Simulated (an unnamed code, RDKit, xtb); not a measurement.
**Isomers of C5H11PS, a sample narrowed down**

A sample of isomers of C5H11PS is drawn. Aim: find which of them has the lowest free energy at 298.15 K, then its properties. The sample is small against all isomers, and the most stable one of this formula need not be in it.

Plan: many cheap relaxations first (GFN2-xTB), then density-functional screening, relaxation at B3LYP/def2-SVP, vibrations (at GFN2-xTB) and a final energy. The numbers are computed, not measured.

### 1 Candidates

Isomers were taken from a list of plausible structures; this is a sample, not all of them. That gives 12 candidates.

```tsv
label	SMILES	spin
c083	CP1CCSCC1	singlet
c187	CC[P@H](=S)C1CC1	singlet
c242	C=C[P@](C)CSC	singlet
c288	C[C@@H]1CC[P@H](=S)C1	singlet
c324	C=CC[P@H]CSC	singlet
c404	C/C=C/P(C)(C)=S	singlet
c467	CSC[P@H]C1CC1	singlet
c711	C=C[P@](C)(=S)CC	singlet
c753	CP(C)(=S)C1CC1	singlet
c791	C=C[P@H](=S)C(C)C	singlet
c795	C=C[P@H](=S)CCC	singlet
c860	CC(C)[C@@H]1C[P@H]1=S	singlet
```

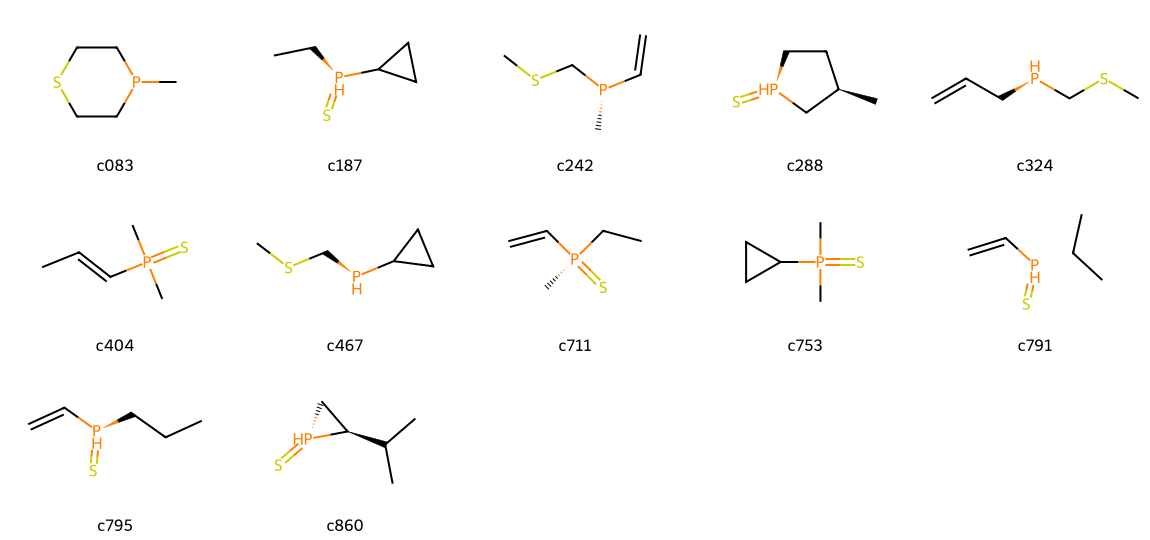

Structural formulas of the candidates.

Candidates are built by distance geometry, with a force field where one applies, in up to four conformers (letters a to d).

### 2 First filter: tight binding

All 39 starts are relaxed the same way. One of them, c795b (taken from a list of plausible isomers, embedded by distance geometry and MMFF94), in full:

The input, start.xyz:

```xyz
18
c795b
C     -1.082683     1.714180     2.492881
C     -1.559432     1.096216     1.355339
C      0.616758     0.483900    -0.233329
C      1.326039    -0.428759    -1.246792
C      0.429585    -0.871115    -2.396435
P     -0.792744    -0.284909     0.640108
S     -0.359667    -1.837889     1.740462
H     -1.606194     2.610944     2.858934
H     -0.209185     1.332796     3.011681
H     -2.432336     1.529797     0.878476
H     -1.729628    -0.744237    -0.349874
H      0.253405     1.376839    -0.785810
H      1.314361     0.829258     0.533115
H      1.720000    -1.337286    -0.706820
H      2.200958     0.059170    -1.597587
H      1.000440    -1.452067    -3.106640
H      0.057004     0.016424    -2.917894
H     -0.396887    -1.461321    -2.070473
```

The run is started by

```console
$ xtb start.xyz --gfn 2 --opt
```

What it wrote (excerpt; [...] marks lines left out):

```text
* xtb version 6.7.1
[...]
          :  # basis functions                  51          :
[...]
          :  # electrons                        42          :
[...]
          :  Hamiltonian                  GFN2-xTB          :
[...]
          :  net charge                          0          :
          :  unpaired electrons                  0          :
[...]
   *** convergence criteria satisfied after 12 iterations ***
[...]
   *** GEOMETRY OPTIMIZATION CONVERGED AFTER 30 ITERATIONS ***
[...]
   *** convergence criteria satisfied after 3 iterations ***
[...]
         ::                     SUMMARY                     ::
         :::::::::::::::::::::::::::::::::::::::::::::::::::::
         :: total energy             -22.071615007488 Eh    ::
         :: gradient norm              0.000423104568 Eh/a0 ::
         :: HOMO-LUMO gap              2.850920851835 eV    ::
         ::.................................................::
         :: SCC energy               -22.375672037894 Eh    ::
         :: -> isotropic ES            0.012332161003 Eh    ::
         :: -> anisotropic ES          0.002955043791 Eh    ::
         :: -> anisotropic XC          0.016298968000 Eh    ::
         :: -> dispersion             -0.014786313362 Eh    ::
         :: repulsion energy           0.304057030405 Eh    ::
         :: add. restraining           0.000000000000 Eh    ::
         :: total charge               0.000000000000 e     ::
         :::::::::::::::::::::::::::::::::::::::::::::::::::::
[...]
        21        2.0000           -0.3637783              -9.8989 (HOMO)
        22                         -0.2590089              -7.0480 (LUMO)
[...]
     #   Z          covCN         q      C6AA      α(0)
     1   6          2.949    -0.057    29.415     8.896
     2   6          2.833    -0.019    28.472     8.744
     3   6          3.751    -0.033    21.228     6.570
     4   6          3.879    -0.047    21.360     6.571
     5   6          3.753    -0.098    22.437     6.755
     6  15          3.954    -0.040   162.027    22.866
     7  16          0.924    -0.312   152.568    20.892
     8   1          0.926     0.056     2.241     2.341
     9   1          0.926     0.084     1.939     2.178
    10   1          0.926     0.059     2.215     2.327
    11   1          0.977     0.060     2.190     2.313
    12   1          0.925     0.059     2.207     2.323
    13   1          0.926     0.059     2.213     2.326
    14   1          0.924     0.060     2.193     2.316
[...]
     #   Z sym  total        # sym  WBO       # sym  WBO       # sym  WBO
 ---------------------------------------------------------------------------
     1   6      3.981 --     2      1.934     8      0.972     9      0.959
     2   6      3.990 --     1      1.934     6      1.000    10      0.940
     3   6      3.996 --     4      0.994     6      0.974    12      0.943
                            13      0.939
     4   6      3.994 --     5      1.021     3      0.994    15      0.973
                            14      0.967
     5   6      3.996 --     4      1.021    17      0.986    16      0.985
                            18      0.965
     6  15      4.976 --     7      1.841     2      1.000     3      0.974
                            11      0.873
     7  16      2.076 --     6      1.841
     8   1      0.996 --     1      0.972
     9   1      0.993 --     1      0.959
[...]
molecular dipole:
                 x           y           z       tot (Debye)
 q only:       -0.076       1.294      -0.741
   full:       -0.286       1.843      -1.058       5.451
molecular quadrupole (traceless):
[...]
          | TOTAL ENERGY              -22.071615007488 Eh   |
          | GRADIENT NORM               0.000423104568 Eh/α |
          | HOMO-LUMO GAP               2.850920851835 eV   |
           -------------------------------------------------
[...]
```

### 3 The minima found

39 of the 39 relaxations converged; 2 ended on a minimum already found. 37 distinct structures remain, the lowest 22 here:

```tsv
label	start	SMILES after	spin	energy (kcal/mol)
c288a	drawn	C[C@@H]1CC[P@H](=S)C1	singlet	0.0
c753b	drawn	CP(C)(=S)C1CC1	singlet	21.4
c187d	drawn	CC[P@H](=S)C1CC1	singlet	23.3
c187c	drawn	CC[P@H](=S)C1CC1	singlet	23.3
c753a	drawn	CP(C)(=S)C1CC1	singlet	23.6
c187a	drawn	CC[P@H](=S)C1CC1	singlet	23.9
c187b	drawn	CC[P@H](=S)C1CC1	singlet	24.1
c404a	drawn	C/C=C/P(C)(C)=S	singlet	24.4
c404b	drawn	C/C=C/P(C)(C)=S	singlet	26.8
c791d	drawn	C=C[P@H](=S)C(C)C	singlet	29.5
c083a	drawn	CP1CCSCC1	singlet	29.9
c791c	drawn	C=C[P@H](=S)C(C)C	singlet	30.3
c795b	drawn	C=C[P@H](=S)CCC	singlet	30.4
c711a	drawn	C=C[P@](C)(=S)CC	singlet	30.4
c791b	drawn	C=C[P@H](=S)C(C)C	singlet	30.6
c791a	drawn	C=C[P@H](=S)C(C)C	singlet	30.6
c711c	drawn	C=C[P@](C)(=S)CC	singlet	30.8
c795a	drawn	C=C[P@H](=S)CCC	singlet	30.9
c083b	drawn	CP1CCSCC1	singlet	31.0
c711d	drawn	C=C[P@](C)(=S)CC	singlet	31.3
c795d	drawn	C=C[P@H](=S)CCC	singlet	31.5
c795c	drawn	C=C[P@H](=S)CCC	singlet	32.1
```

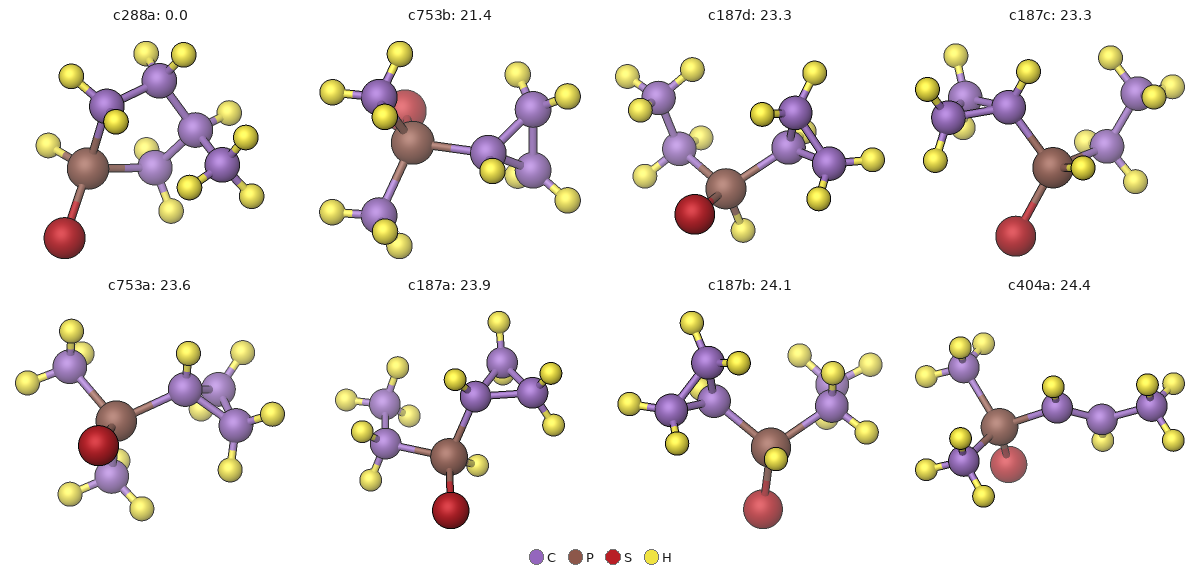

The 8 lowest minima that did not fall apart, with their GFN2-xTB energies in kcal/mol.

### 4 Single points on the low minima

A choice of the minima (the low ones first, few conformers of a pattern, up to a cap) and the lowest that fell apart get a single point at r2SCAN-D4/def2-SVP on the tight-binding geometry, and one at HF/STO-3G for comparison. The lowest singlets are also tried as triplets at the same geometry (label ending in t). Within 30 kcal/mol but not screened, among others: c187a, c187b. The first, c288a:

The input, input.yaml:

```yaml
crystal:
  periodic: [false, false, false]
  atoms:
    - {symbol: C, position_ang: [-0.579606, -0.584326, -0.220896]}
    - {symbol: C, position_ang: [-0.205146, -1.002141, 1.197319]}
    - {symbol: C, position_ang: [0.626833, 0.076603, 1.902347]}
    - {symbol: C, position_ang: [1.995239, 0.128150, 1.227697]}
    - {symbol: C, position_ang: [0.669545, -2.258752, 1.152531]}
    - {symbol: P, position_ang: [2.371996, -1.626559, 0.794259]}
    - {symbol: S, position_ang: [3.180521, -2.009580, -0.916638]}
    - {symbol: H, position_ang: [-1.060971, 0.391097, -0.224341]}
    - {symbol: H, position_ang: [-1.265249, -1.305927, -0.659152]}
    - {symbol: H, position_ang: [0.309605, -0.543039, -0.848653]}
    - {symbol: H, position_ang: [-1.118855, -1.193431, 1.769872]}
    - {symbol: H, position_ang: [0.130027, 1.046572, 1.861245]}
    - {symbol: H, position_ang: [0.746980, -0.199228, 2.952412]}
    - {symbol: H, position_ang: [2.768567, 0.550898, 1.871117]}
    - {symbol: H, position_ang: [1.973418, 0.707040, 0.300713]}
    - {symbol: H, position_ang: [3.100554, -2.064107, 1.909044]}
    - {symbol: H, position_ang: [0.668067, -2.785719, 2.109655]}
    - {symbol: H, position_ang: [0.354444, -2.952215, 0.371040]}
basis:
  gaussian:
    orbitals: def2-SVP
hamiltonian:
  xc: {name: r2SCAN}
  dispersion: d4
scf:
  lower_state_search: "off"
```

The run is started by

```console
$ dft run input.yaml --threads 4 --pin off --max-ram 7830MiB --events-out events.jsonl --progress --plain --runs-dir runs
```

What it wrote (excerpt; [...] marks lines left out):

```text
Warning: RAYON_NUM_THREADS=4 ignored (pool sized by the plan → 4); use --threads N
Functional definition: r2SCAN
  name "r2SCAN"
[...]
1840 factors; their error is unknown
[...]
mean field -25474.64446590 eV, -936.1759167878 hartree, gradient 4.8e-6 eV, S^2 0.000000; 0 other end points of the search recorded, 0 dependent functions left out
reference -25474.64447707 eV, -936.1759171982 hartree; 36, 36 occupied and 125, 125 virtual orbitals, 1840 factors
Total energy: -25474.79154675 eV, -936.1813219093 hartree
Checks for a lower state left out: stability, starts, cluster_reference, orbital_swaps, neighbouring_geometries, increment
```

Run time: 2.8 s. Hardware: 4 threads of Arm Neoverse V1, shared host; peak memory 0.24 GiB.

Relative energies in kcal/mol, each column from its lowest structure that stays in one piece:

```tsv
label	SMILES	spin	GFN2-xTB	HF/STO-3G	r2SCAN-D4/def2-SVP
c288a	C[C@@H]1CC[P@H](=S)C1	singlet	0.0	47.2	0.0
c404a	C/C=C/P(C)(C)=S	singlet	24.4	80.5	6.6
c753b	CP(C)(=S)C1CC1	singlet	21.4	77.7	9.2
c404b	C/C=C/P(C)(C)=S	singlet	26.8	83.7	10.3
c753a	CP(C)(=S)C1CC1	singlet	23.6	81.1	13.4
c083a	CP1CCSCC1	singlet	29.9	0.0	15.3
c187d	CC[P@H](=S)C1CC1	singlet	23.3	88.0	19.6
c791d	C=C[P@H](=S)C(C)C	singlet	29.5	95.5	20.2
c187c	CC[P@H](=S)C1CC1	singlet	23.3	88.7	20.5
c404at	C/C=C/P(C)(C)=S	triplet	–	–	102.1
c288at	C[C@@H]1CC[P@H](=S)C1	triplet	–	–	123.9
c753bt	CP(C)(=S)C1CC1	triplet	–	–	146.3
```

Measured from c288a, GFN2-xTB misplaces c404a by 18 kcal/mol against r2SCAN-D4/def2-SVP, so minima dropped on its energies alone could hide the lowest isomer.

### 5 Refinement at B3LYP/def2-SVP

5 candidates are relaxed at B3LYP/def2-SVP (chosen among the lowest in one piece, one conformer a pattern). The first, c288a:

input.yaml: that of step 4 with these lines changed.

```diff
@@ -1 +1,3 @@
+basis:
+  gaussian: {orbitals: def2-SVP}
 crystal:
@@ -21,9 +23,4 @@
     - {symbol: H, position_ang: [0.354444, -2.952215, 0.371040]}
-basis:
-  gaussian:
-    orbitals: def2-SVP
-hamiltonian:
-  xc: {name: r2SCAN}
-  dispersion: d4
-scf:
-  lower_state_search: "off"
+hamiltonian: {xc: {name: B3LYP}}
+scf: {lower_state_search: off}
+relax: {f_tol: 0.006}
```

The run is started by

```console
$ dft run input.yaml --threads 4 --pin off --max-ram 7830MiB --events-out events.jsonl --progress --plain --runs-dir runs
```

What it wrote (excerpt; [...] marks lines left out):

```text
Warning: RAYON_NUM_THREADS=4 ignored (pool sized by the plan → 4); use --threads N
[...]
Functional definition: B3LYP
  name "B3LYP"
[...]
1788 factors; integrals over basis functions are off by at most 3.5e-4 eV
[...]
mean field -25480.13345183 eV, -936.3776332999 hartree, gradient 4.5e-6 eV, S^2 0.000000; 0 other end points of the search recorded, 0 dependent functions left out
[...]
reference -25480.13371296 eV, -936.3776428962 hartree; 36, 36 occupied and 125, 125 virtual orbitals, 1788 factors
relax step   1: F+E_penalty+E_count = -25480.13345183 eV  Δ(F+E_penalty+E_count) = +0.000e0 eV  max|allowed force component| = 7.038e-1 eV/Å  Δτ_max = 0.0000 Å  (16 SCF iters, accepted)
[...]
relax step   3: F+E_penalty+E_count = -25480.21665114 eV  Δ(F+E_penalty+E_count) = -6.797e-3 eV  max|allowed force component| = 1.182e-1 eV/Å  Δτ_max = 0.0389 Å  (19 SCF iters, accepted)
[...]
Atom 9 at     0.207812    -0.446844    -0.916893 Å, force     0.000018     0.000020    -0.000012 eV/Å
Atom 10 at    -1.112802    -1.194592     1.772823 Å, force     0.000042    -0.000048    -0.000233 eV/Å
Atom 11 at     0.146367     1.088643     1.809711 Å, force     0.000369     0.000037    -0.000019 eV/Å
Atom 12 at     0.693533    -0.140840     2.958328 Å, force     0.000211     0.000046    -0.000100 eV/Å
Atom 13 at     2.810327     0.513038     1.951156 Å, force     0.000220     0.000219    -0.000067 eV/Å
Atom 14 at     2.091895     0.694409     0.337271 Å, force     0.000076     0.000423    -0.000028 eV/Å
Atom 15 at     3.152691    -2.139007     1.921761 Å, force     0.000466    -0.000217     0.000092 eV/Å
Atom 16 at     0.685631    -2.757128     2.132559 Å, force     0.000127     0.000013    -0.000015 eV/Å
Atom 17 at     0.387859    -2.992340     0.387775 Å, force     0.000012     0.000048     0.000147 eV/Å
Dipole moment:    -0.540502     0.254921     0.740576 e Å
Checks for a lower state left out: stability, starts, cluster_reference, orbital_swaps, neighbouring_geometries, increment
```

Run time: 29 s. Hardware: 4 threads of Arm Neoverse V1, shared host; peak memory 0.47 GiB.

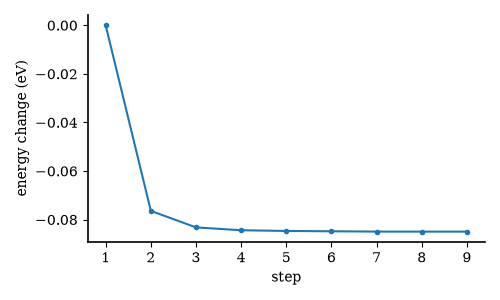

Energy along the run, all evaluated steps.

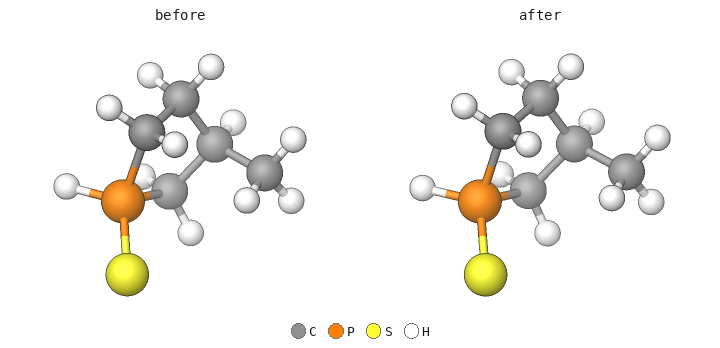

Before and after, at one scale.

After the run. Some bond lengths: C1–C2 1.535 Å, C2–C3 1.549 Å, C3–C4 1.540 Å, C2–C5 1.546 Å, C4–P6 1.865 Å, C5–P6 1.869 Å, P6–S7 1.957 Å, C1–H8 1.102 Å, C1–H9 1.102 Å, C1–H10 1.102 Å, C2–H11 1.103 Å, C3–H12 1.102 Å, C3–H13 1.104 Å, C4–H14 1.100 Å, C4–H15 1.100 Å, P6–H16 1.427 Å. Some angles: C1–C2–C3 112.8°, C1–C2–C5 111.8°, C3–C2–C5 105.8°, C2–C3–C4 108.8°, C3–C4–P6 105.8°, C2–C5–P6 105.7°, C4–P6–C5 94.3°, C4–P6–S7 118.3°, C5–P6–S7 119.3°, C1–C2–H11 108.3°.

### 6 The relaxed candidates

```tsv
label	spin	r2SCAN-D4/def2-SVP (kcal/mol)	B3LYP/def2-SVP, relaxed (kcal/mol)	time
c288a	singlet	0.0	0.0	29 s
c404a	singlet	6.6	2.9	18 s
c753b	singlet	9.2	9.5	22 s
c083a	singlet	15.3	12.4	19 s
c187d	singlet	19.6	18.4	24 s
```

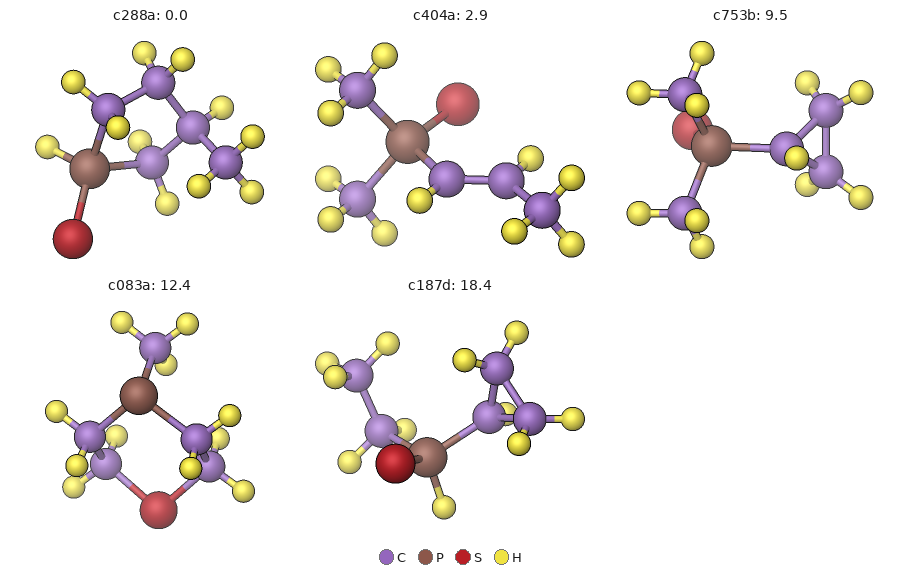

The relaxed structures, with energies at B3LYP/def2-SVP in kcal/mol.

### 7 Harmonic analysis of the finalists

The lowest few in one piece go on as finalists (c083a, c187d drop out). In this search the thermal terms come from GFN2-xTB at its own nearest minimum. The first, c288a:

The input, start.xyz:

```xyz
18
c288a
C     -0.650319    -0.580234    -0.238555
C     -0.209325    -0.992134     1.172725
C      0.627912     0.099910     1.883282
C      2.041101     0.116357     1.272045
C      0.679600    -2.256595     1.150433
P      2.412859    -1.650382     0.803455
S      3.217016    -1.995547    -0.947078
H     -1.220975     0.362169    -0.215938
H     -1.295215    -1.353549    -0.685288
H      0.207812    -0.446844    -0.916893
H     -1.112802    -1.194592     1.772823
H      0.146367     1.088643     1.809711
H      0.693533    -0.140840     2.958328
H      2.810327     0.513038     1.951156
H      2.091895     0.694409     0.337271
H      3.152691    -2.139007     1.921761
H      0.685631    -2.757128     2.132559
H      0.387859    -2.992340     0.387775
```

The run is started by

```console
$ xtb start.xyz --gfn 2 --ohess tight
```

What it wrote (excerpt; [...] marks lines left out):

```text
* xtb version 6.7.1
[...]
          :  # basis functions                  51          :
[...]
          :  # electrons                        42          :
[...]
          :  Hamiltonian                  GFN2-xTB          :
[...]
          :  net charge                          0          :
          :  unpaired electrons                  0          :
[...]
   *** convergence criteria satisfied after 12 iterations ***
[...]
   *** GEOMETRY OPTIMIZATION CONVERGED AFTER 9 ITERATIONS ***
[...]
   *** convergence criteria satisfied after 3 iterations ***
[...]
         ::                     SUMMARY                     ::
         :::::::::::::::::::::::::::::::::::::::::::::::::::::
         :: total energy             -22.120034916420 Eh    ::
         :: gradient norm              0.000334879496 Eh/a0 ::
         :: HOMO-LUMO gap              4.927567249540 eV    ::
         ::.................................................::
         :: SCC energy               -22.391161312043 Eh    ::
         :: -> isotropic ES            0.014163921451 Eh    ::
         :: -> anisotropic ES          0.003336868444 Eh    ::
         :: -> anisotropic XC          0.013685905890 Eh    ::
         :: -> dispersion             -0.015608932686 Eh    ::
         :: repulsion energy           0.271126395623 Eh    ::
         :: add. restraining           0.000000000000 Eh    ::
         :: total charge              -0.000000000000 e     ::
         :::::::::::::::::::::::::::::::::::::::::::::::::::::
[...]
        21        2.0000           -0.3638208              -9.9001 (HOMO)
        22                         -0.1827360              -4.9725 (LUMO)
[...]
molecular dipole:
                 x           y           z       tot (Debye)
 q only:       -1.171       0.614       1.250
   full:       -1.349       0.689       1.835       6.048
molecular quadrupole (traceless):
[...]
          | TOTAL ENERGY              -22.120034916421 Eh   |
          | TOTAL ENTHALPY            -21.961570864744 Eh   |
          | TOTAL FREE ENERGY         -22.003348035785 Eh   |
          | GRADIENT NORM               0.000334838265 Eh/α |
[...]
```

### 8 Thermal terms of the finalists

As xtb prints them, at 298.15 K, with its own treatment of low modes:

```tsv
label	SMILES	spin	lowest mode (cm⁻¹)	zero-point (kcal/mol)	G − E (kcal/mol)
c288a	C[C@@H]1CC[P@H](=S)C1	singlet	64	93.8	73.2
c404a	C/C=C/P(C)(C)=S	singlet	62	90.6	68.0
c753b	CP(C)(=S)C1CC1	singlet	39	91.7	69.8
```

(Part 1 of 2 ends here.)
